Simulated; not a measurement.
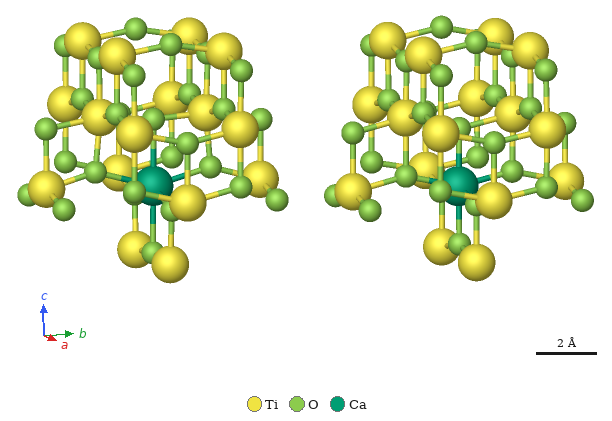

Two geometries of a defect cell of composition Ti35O72Ca, drawn at one scale. One is the start of a relaxation, the other its converged end. The picture is a ball-and-stick view of the atoms within 5.0 Å of the atom that moves most (axes of the cell of the calculation (origin shifted)), seen slightly off an axis.

All numbers below come from DFT, PBEsol, PAW, plane waves. Settings: plane-wave cutoff 420 eV; k-point mesh 1 × 1 × 1; mesh shifted by (0.25, 0.25, 0.25); no spin polarisation; atoms relaxed in a fixed cell; force threshold 0.03 eV/Å; at most 80 steps.

Which one is relaxed?

The left one is the relaxed one. The largest move is that of an O atom, 0.32 Å along +c. Largest moves by element: O 0.32 Å, Ti 0.12 Å, Ca 0.04 Å. The cell stays as it was. Some distances before and after: Ca–O 1.967 → 2.282 Å, Ca–O 1.890 → 2.121 Å, Ca–O 1.916 → 2.117 Å, Ca–O 1.937 → 2.118 Å. Bond angles that change, for instance: Ti–O–Ti 154.5° → 171.3°, O–Ti–O 76.5° → 90.8°, O–Ti–O 76.2° → 90.3°. The energy falls by 4.265 eV per cell of the calculation in 6 geometry steps. Largest force component: 6.1 eV/Å at the start, 0.027 eV/Å at the end. Cost: 15 s on 1 × NVIDIA GB300 Max-Q with 8 threads of Arm Neoverse-V2, peak memory 2.3 GiB.
